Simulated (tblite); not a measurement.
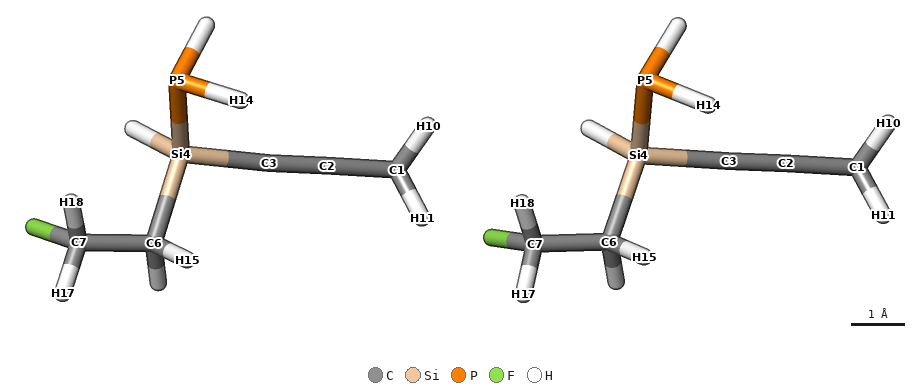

Two geometries of C5H10FPSi, drawn at one scale. One is the start of a relaxation, the other its converged end. The picture is a stick view, seen at a tilt.

All numbers below come from tblite 0.8.0, GFN2-xTB geometry optimisation, gas phase. 

> Which of the two is the end point?

The left one is the relaxed one. After 76 geometry steps the energy has fallen by 0.169 eV. The atom that moves furthest after the best rigid fit is an H atom (0.25 Å). By element the largest moves are H 0.25 Å, F 0.21 Å, P 0.17 Å, C 0.09 Å, Si 0.06 Å. Near-neighbour distances that change, for instance: C–Si 1.874 → 1.916 Å, C–Si 1.887 → 1.849 Å, P–Si 2.224 → 2.257 Å, C–C 1.477 → 1.444 Å. Among the angles between lasting bonds that change: C–Si–P 106.0° → 113.5°, Si–C–C 115.0° → 111.5°, C–Si–C 111.3° → 107.8°. Cost: 0.66 s on 1 thread of Arm Neoverse V1, with other jobs on the host.
